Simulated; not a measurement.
CH4AlN

```yaml
atoms:
  - { symbol: C, position_ang: [-1.2351, -0.1947, -0.8375] }
  - { symbol: N, position_ang: [-0.1981, -0.0432, -0.1433] }
  - { symbol: Al, position_ang: [1.2634, 0.1766, 0.8317] }
  - { symbol: H, position_ang: [-2.0666, -0.8864, -0.5435] }
  - { symbol: H, position_ang: [-1.4050, 0.3508, -1.8017] }
  - { symbol: H, position_ang: [1.2136, 1.3158, 1.9435] }
  - { symbol: H, position_ang: [2.4888, -0.7869, 0.5051] }
```

The calculation used RKS PBE-D4/def2-SVP.

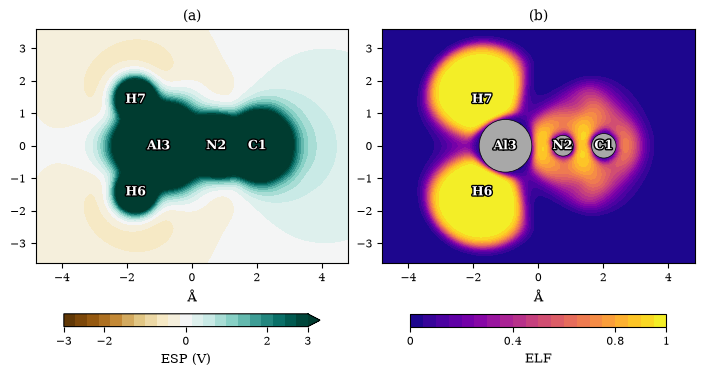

Figure 1. (a) molecular electrostatic potential; (b) electron localisation function on the plane of atoms N2, Al3 and H7. Grey discs cover the atomic cores in the ELF map.

Read the bonding off the picture.

Atoms in the plane: C, N, Al and H.
C–N (1.26 Å): the ELF peaks at about 0.90 between the atoms (a multiple bond).
Al–N (1.77 Å): the ELF peaks at about 0.90 in the valence shell of N, 0.6 Å from its nucleus, and is about 0.50 at the midpoint.
Al–H (1.59 Å): the ELF climbs to about 1 towards the hydrogen.
In this plane, outside the dense part of the molecule, the potential is most negative (−0.5 V) near H6 and H7.

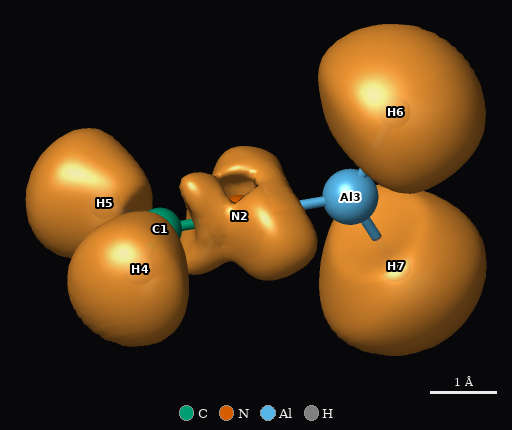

Figure 2. Isosurface of the electron localisation function at 0.75 (orange), seen at a tilt. Core shells and regions of very low density are left out.

What do the ELF domains correspond to?

The surface consists of four regions around hydrogen nuclei and one region on N in which the atom's valence shell and bonds are merged.

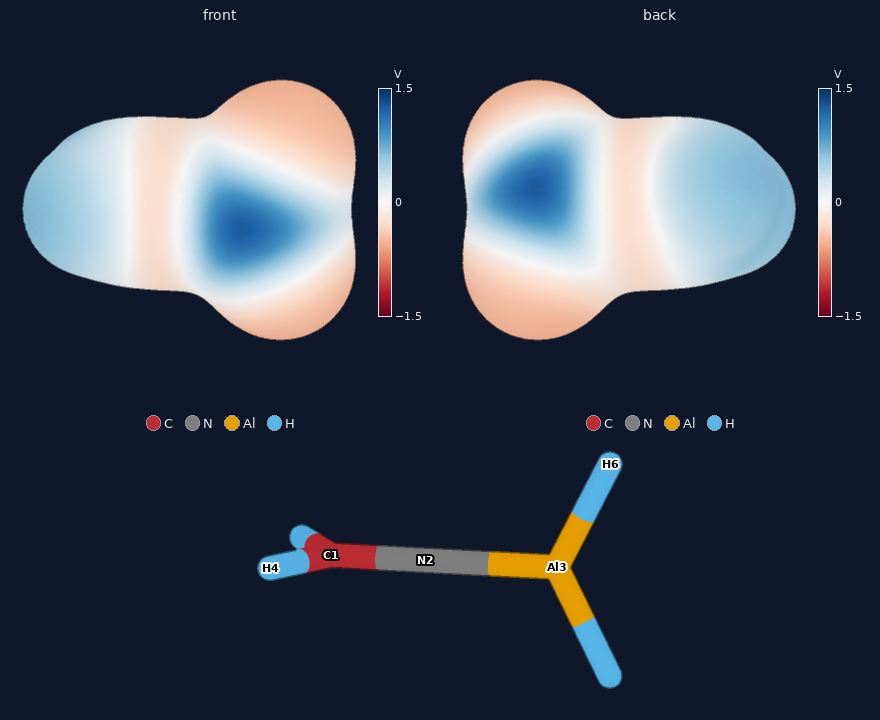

Figure 3. The electrostatic potential painted on the density surface at 0.001 e/bohr³, seen from the front and from behind; the colour scale runs from red (negative) to blue (positive). The bare structure is drawn below in the same view.

Describe the electrostatic potential map.

The most negative region (about −0.5 V) lies over H6 and H7, the most positive (about +1.2 V) over Al3.

Timing: the PBE-D4/def2-SVP relaxation behind this (7 atoms in its input) took 24 s of wall time on one thread of Arm Neoverse V1. The command was `dft run input.yaml --threads 1 --pin off --max-ram 2048MiB --backend cpu --events-out ev --progress --plain --runs-dir out`. The host was shared with other jobs. The program was a development build.
